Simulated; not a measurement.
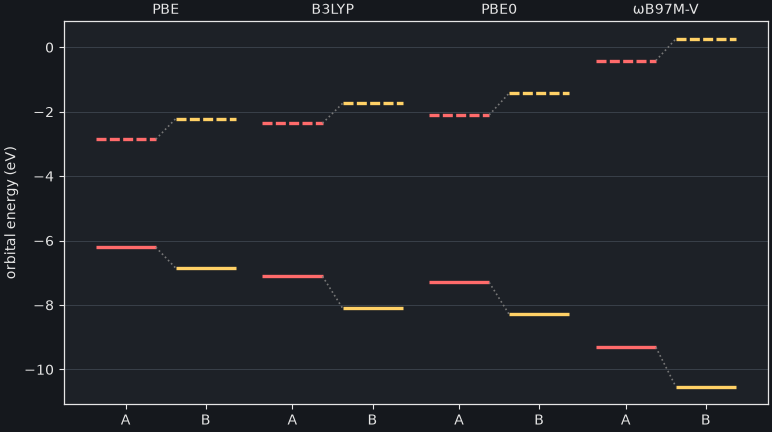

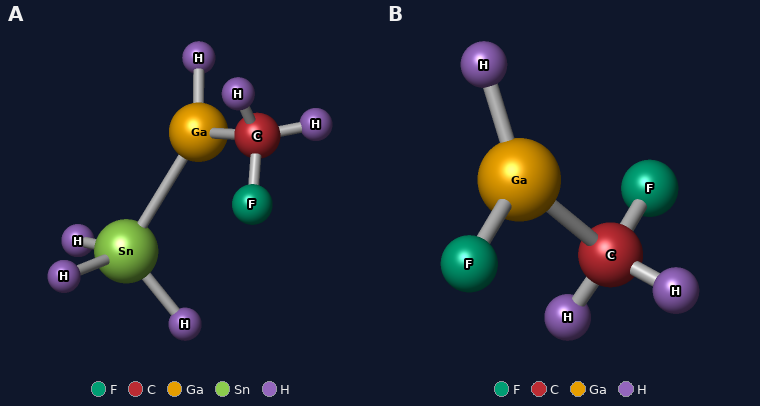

One change: A, CH₆FGaSn (SMILES F[CH2][GaH][SnH3]), becomes B, CH₃F₂Ga (SMILES F[CH2][GaH][F]). SnH₃ on Ga is replaced by F. HOMO (solid) and LUMO (dashed) computed in def2-TZVPP at PBE0-D4/def2-TZVP geometries, both minima by their frequencies, gas phase. Empty levels above zero depend strongly on the basis.

Question: What does the change do to HOMO and LUMO?

Answer: PBE: the HOMO falls by 0.65 eV, the LUMO rises by 0.64 eV, and the separation goes from 3.35 to 4.64 eV. B3LYP: the HOMO falls by 0.99 eV, the LUMO rises by 0.62 eV, and the separation goes from 4.75 to 6.35 eV. PBE0: the HOMO falls by 1.00 eV, the LUMO rises by 0.68 eV, and the separation goes from 5.20 to 6.87 eV. ωB97M-V: the HOMO falls by 1.23 eV, the LUMO rises by 0.67 eV, and the separation goes from 8.90 to 10.80 eV.

Question: Do the functionals agree on the effect?

Answer: They agree on the direction for both levels; the HOMO shift lies between −1.23 and −0.65 eV and the LUMO shift between 0.62 and 0.68 eV, while the separations themselves differ by up to 6.2 eV between functionals.

Caveats: core potentials past krypton; spin-orbit coupling is left out, and with Sn it can shift these values; one conformer of each flexible molecule.
